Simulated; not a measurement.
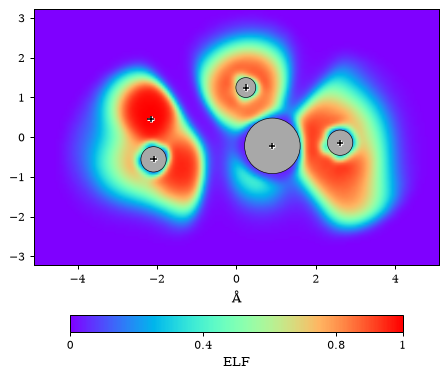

The electron localisation function on a plane through atoms (crosses mark nuclei in the plane; grey discs cover the cores).

These are results of RKS PBE0-D4/def2-TZVPP, not measurements.

Candidates:
A. FH4NSi···NH3
B. H6SSi2···H2O
C. CH5AlO···CH4

Q: Which candidate gave the map?

A: Candidate A: FH4NSi···NH3 on the plane of atoms N5, Si1 and F7, which holds Si, N, F and H. Si1···N2 (3.01 Å): the ELF is about 0.05 at the midpoint. Si–F (1.61 Å): the ELF peaks at about 0.85 in the valence shell of F, 0.6 Å from its nucleus, and is about 0.55 at the midpoint.

Timing: 3 timed runs behind this (PBE0-D4/def2-TZVPP; inputs of 11 to 13 atoms) took 1.9 to 3.5 s of wall time each, on 4 threads of Arm Neoverse V1. The hosts were shared, and the program was a development build.
